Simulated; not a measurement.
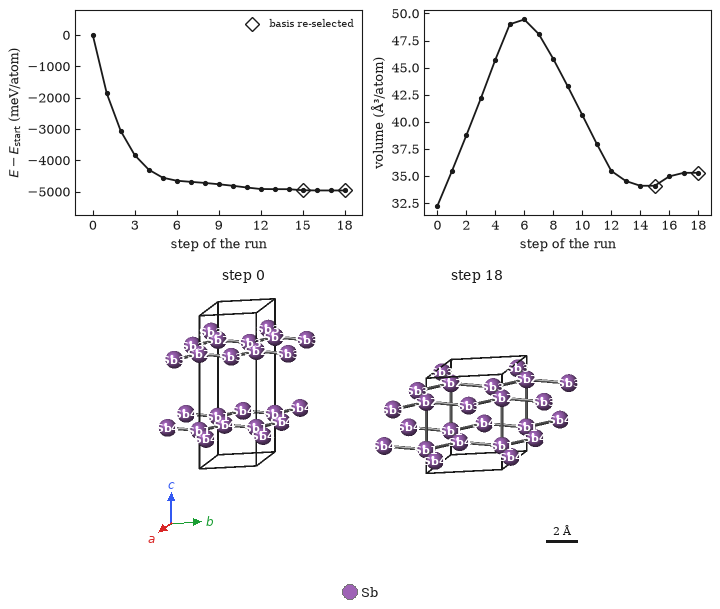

First and last geometry of a relaxation of crystalline Sb (built on the graphite_194 type) (coarse preliminary run), with the history of the run. The picture is a ball-and-stick view of the cell of the calculation, seen slightly off an axis.

Case: graphite type (P6_3/mmc, No. 194).

Method: DFT r2SCAN, scalar-relativistic, plane waves, PAW. (plane-wave cutoff 500 eV; k-point mesh 6 × 6 × 2; occupations gaussian; smearing width 0.1 eV; no spin polarisation; cell and atoms relaxed; force threshold 0.04 eV/Å; at most 70 steps)

What do the curves and the structures tell?

It converged. After 16 accepted moves (18 points after the start) the energy has fallen by 4960 meV per atom. All forces vanish by symmetry, so only the cell relaxes. Pressure: 77.31 GPa at the start and 0.02 GPa at the end. The SCF was repeated twice at an unchanged geometry on a basis and grid sized afresh for the cell, which shifted the energy by 33.5 meV per atom at most. The atoms keep their places relative to the cell (all moves are under 0.005 Å). The drawn cell changes as follows: a = b 3.795 → 5.035 Å (+32.7 %), c 10.337 → 6.430 Å (−37.8 %); the volume changes by +9.5 %. Near-neighbour distances that change, for instance: Sb1–Sb2 5.168 → 3.215 Å, Sb1–Sb4 2.191 → 2.907 Å. New bonds form: Sb1–Sb2 (5.17 → 3.21 Å). The space group stays P6_3/mmc (No. 194). The run took roughly 3 core-minutes on a shared host.

```csv
step,"E − E(0), meV/atom","pressure, GPa","volume, Å³/atom",note
0,0.00,77.31,32.236,
1,-1864.29,47.94,35.435,
2,-3063.59,29.23,38.746,
3,-3833.44,17.48,42.159,
4,-4295.76,9.88,45.725,
5,-4551.67,4.01,49.004,
6,-4648.91,0.94,49.444,
7,-4684.60,-0.51,48.099,
8,-4719.18,-1.13,45.807,
9,-4761.05,-1.50,43.270,
10,-4809.80,-1.68,40.635,
11,-4865.01,-1.73,37.973,
12,-4913.48,-1.21,35.473,
13,-4918.50,-0.25,34.546,
14,-4919.11,-0.01,34.104,
15,-4952.58,1.66,34.104,"same geometry, new basis"
16,-4959.26,0.45,34.967,
17,-4959.81,0.02,35.298,
18,-4959.88,0.02,35.298,"same geometry, new basis"
```
